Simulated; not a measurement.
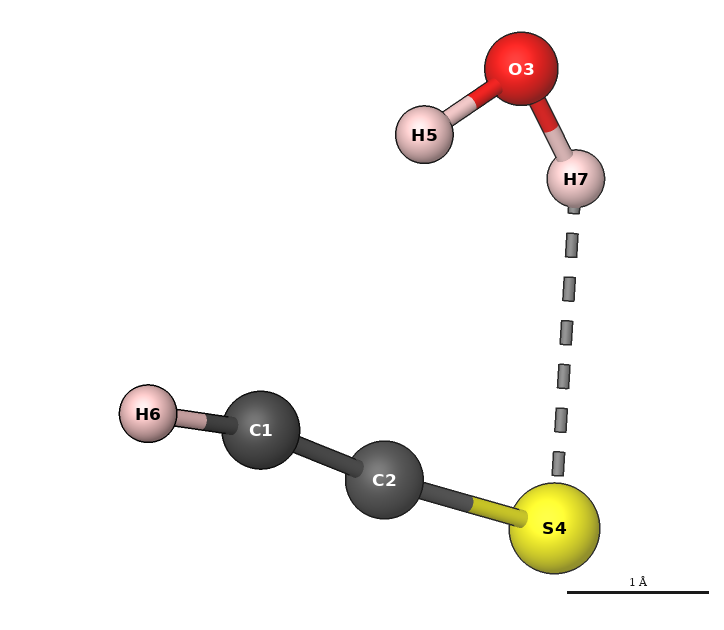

Broken lines mark hydrogen bonds. The species has charge −1 and is a spin singlet. The computed structure is the end point of a PBE-D4/def2-SVPD optimisation. No frequency run is at hand to confirm it as a minimum.

Give donor, acceptor, H···A distance and D–H···A angle of each hydrogen bond.

| D–H···A | D–H (Å) | H···A (Å) | angle (°) | kind |
| --- | --- | --- | --- | --- |
| O3–H7···S4 | 0.99 | 2.50 | 144 | intermolecular |

A run of the calculation behind this (7 atoms in its input) took 1.7 min of wall time on 2 threads of Intel Xeon Platinum 8259CL. The host was shared, and the program was a development build.
